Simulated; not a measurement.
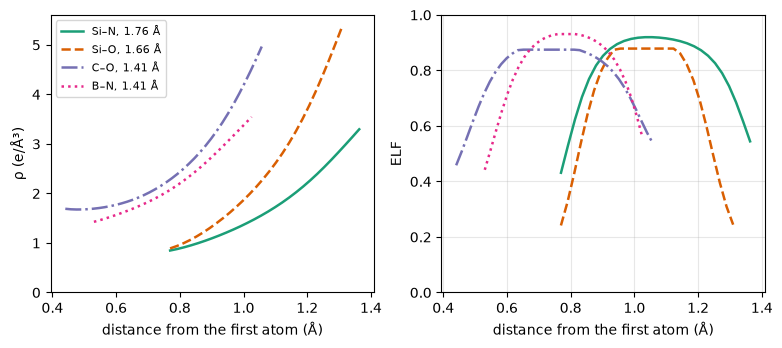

CH₁₀BNOSi₂ (SMILES BN([SiH3])[SiH2]OC). Total electron density and ELF along straight lines between neighbouring atoms. The curves leave out the atomic cores.

Geometry: r2SCAN-D4/def2-SVP.

Computed with an electronic-structure code, isolated molecule in a Gaussian basis; Kohn-Sham density functional theory, functional PBE0.

Input

```
crystal:
  periodic: [false, false, false]
  atoms:
    - symbol: C
      position_ang: [1.106629, -0.474126, -1.330193]
    - symbol: B
      position_ang: [-1.667879, 0.849543, 2.998062]
    - symbol: N
      position_ang: [-1.350472, 0.810993, 1.620517]
    - symbol: O
      position_ang: [0.144242, 0.068360, -0.454848]
    - symbol: Si
      position_ang: [-2.316258, 1.625789, 0.368841]
    - symbol: Si
      position_ang: [0.087162, -0.110174, 1.198048]
    - symbol: H
      position_ang: [-2.634519, 1.452786, 3.403680]
    - symbol: H
      position_ang: [-0.943486, 0.258898, 3.777157]
    - symbol: H
      position_ang: [-2.853021, 0.639107, -0.610634]
    - symbol: H
      position_ang: [-3.445481, 2.298923, 1.068855]
    - symbol: H
      position_ang: [-1.498840, 2.641154, -0.353543]
    - symbol: H
      position_ang: [-0.053169, -1.546359, 1.579757]
    - symbol: H
      position_ang: [1.307521, 0.456916, 1.843807]
    - symbol: H
      position_ang: [2.123378, -0.104920, -1.100903]
    - symbol: H
      position_ang: [1.119483, -1.579122, -1.291200]
    - symbol: H
      position_ang: [0.854837, -0.170084, -2.357289]
basis:
  gaussian: {orbitals: def2-SVPD}
hamiltonian: {xc: pbe0}
output: {forces: true, orbitals: {seedname: orbitals}}
```

Launched as:

```sh
dft run input.yaml --threads 2 --pin off --max-ram 5220MiB --events-out events.jsonl --progress --plain --runs-dir runs
```

Q: What can be read from the curves?

A: Si–N (1.76 Å): ρ at the midpoint is about 1 e/Å³; the ELF peaks at about 0.90 between the atoms; a polar covalent bond.
Si–O (1.66 Å): ρ at the midpoint is about 1.1 e/Å³; the ELF peaks at about 0.90 between the atoms: a shared but strongly polarised pair.
C–O (1.41 Å): ρ at the midpoint is about 2 e/Å³, with its minimum of 1.7 e/Å³ about 0.5 Å from C; the ELF peaks at about 0.85 between the atoms (a polar covalent bond).
B–N (1.41 Å): the density is about 1.8 e/Å³ at the midpoint; the ELF peaks at about 0.95 between the atoms (a short, strongly polar bond).

Cost: the run behind this (16 atoms in its input) took 5.4 s on 2 threads of Intel Xeon 6975P-C (Granite Rapids). The host was shared with other jobs. The program was a development build.
